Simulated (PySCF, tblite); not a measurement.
# C₅H₇FN₂: geometry, infrared bands and NMR shifts

Aim: predict the infrared bands and NMR shifts of C₅H₇FN₂ (`Cc1cnn(C)c1F`).

Computed with tblite 0.8.0 and PySCF 2.14.0, with density-fitted response routines of our own, on a single molecule in the gas phase. Atoms are numbered from 0 throughout.

### 1 The starting structure

15 atoms, charge 0, multiplicity 1; geometry from: force field or distance geometry start.

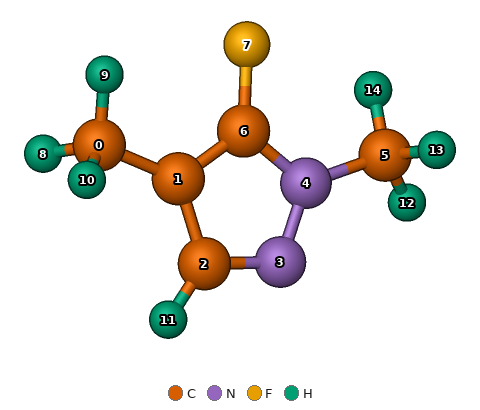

The starting geometry (carbon orange, nitrogen purple, fluorine amber, hydrogen teal), atoms numbered.

### 2 Optimising the geometry with GFN2-xTB

What the job is given:

```
{"job": {"kind": "relax", "xc": "GFN2-xTB", "basis": "xTB"}, "charge": 0, "multiplicity": 1}
C     -2.416000     0.293000     0.074300
C     -1.021400    -0.188800     0.028700
C     -0.546900    -1.501900     0.079400
N      0.784600    -1.429900     0.009800
N      1.198800    -0.181700    -0.045800
C      2.576400     0.303900    -0.133600
C      0.098700     0.596900    -0.045200
F      0.125400     1.948900    -0.096500
H     -2.945700     0.129600    -0.879000
H     -2.471300     1.394500     0.304400
H     -2.968100    -0.263900     0.884900
H     -1.159600    -2.397400     0.141200
H      3.212400    -0.421600    -0.659700
H      2.997600     0.410000     0.898000
H      2.530800     1.316600    -0.582900
```

Launch:

```sh
$ OMP_NUM_THREADS=1 python probes_run.py task.json out
```

The driver reads the jobs from task.json and runs them one after another.

**Question.** This job is followed by: GFN2-xTB harmonic vibrations, gas phase; GIAO PBE0/pcSseg-1 NMR shielding, non-relativistic, gas phase. What will the session give for the following? strongest single infrared mode (GFN2-xTB); zero-point energy (GFN2-xTB); 13C shifts against TMS (PBE0/pcSseg-1); 1H shifts against TMS (PBE0/pcSseg-1, means over atoms taken as alike); 15N shifts against NH3 (PBE0/pcSseg-1); 19F shifts against CFCl3 (PBE0/pcSseg-1).

The runs gave:

| quantity | value |
| --- | --- |
| strongest single infrared mode (GFN2-xTB) | 1509 cm⁻¹, 88 km/mol |
| zero-point energy (GFN2-xTB) | 72.5 kcal/mol |
| 13C shifts against TMS (PBE0/pcSseg-1) | 160.7, 141.3, 100.5, 34.9, 8.4 ppm |
| 1H shifts against TMS (PBE0/pcSseg-1, means over atoms taken as alike) | 7.36, 3.80, 2.14 ppm |
| 15N shifts against NH3 (PBE0/pcSseg-1) | 323.6, 204.0 ppm |
| 19F shifts against CFCl3 (PBE0/pcSseg-1) | -152.5 ppm |

Over 35 steps the energy fell by 0.320 eV; of the close pairs, C0–H10 changed most, 1.128 to 1.088 Å. The lowest mode is imaginary (28i cm⁻¹), so the xTB geometry is not a minimum. The strongest single mode, at 1509 cm⁻¹, is carried by C6, N4, C2. Unscaled tight-binding wavenumbers are off by several per cent, some by more. Its intensities can rank the bands wrongly. At PBE0/pcSseg-1: The widest tensor belongs to N3: span 433 ppm, with a paramagnetic part of -379 ppm. NICS(1)zz of -26 ppm above the planar ring from C1 marks a diatropic (aromatic) ring current.

One of the runs behind this, the PBE0/pcSseg-1 NMR shielding run (15 atoms in its input), took 63 s (wall time) on one thread (processor not recorded).
